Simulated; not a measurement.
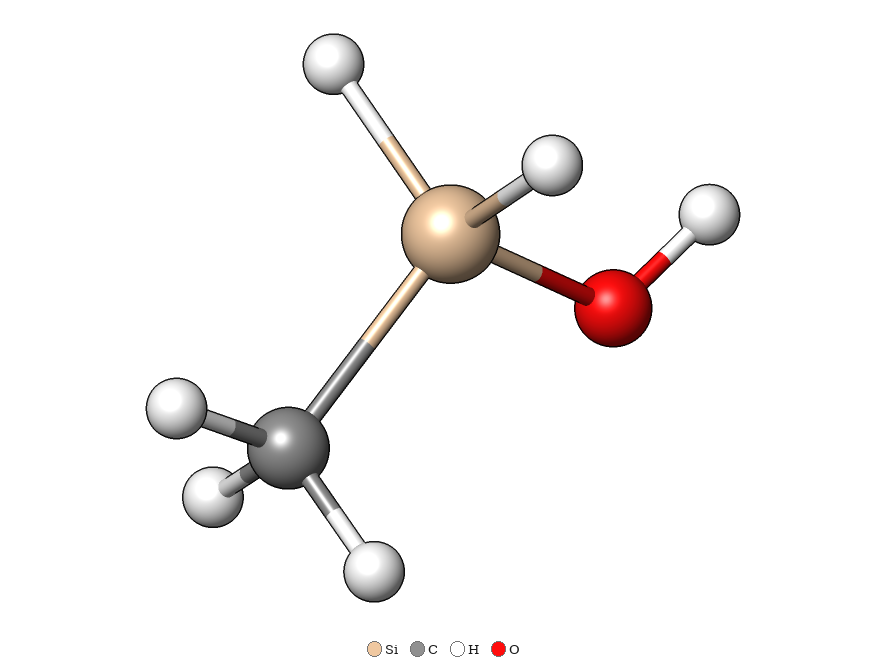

Harmonic vibrations computed with RKS PBE0-D4/def2-TZVP at a stationary point of the same level.

Q: Minimum or transition state?

A: A minimum: no imaginary frequency, and the lowest mode lies at 153 cm⁻¹.

Q: List the wavenumbers.

A: 21 modes: 153, 195, 247, 501, 688, 730, 732, 847, 865, 876, 973, 987, 1278, 1444, 1449, 2184, 2192, 3053, 3138, 3143, 3932 cm⁻¹.

The PBE0-D4/def2-TZVP vibrational analysis behind this (9 atoms in its input) took 92 s of wall time on 4 threads of Intel Xeon at 2.5 GHz. The host was shared, and the program was a development build.
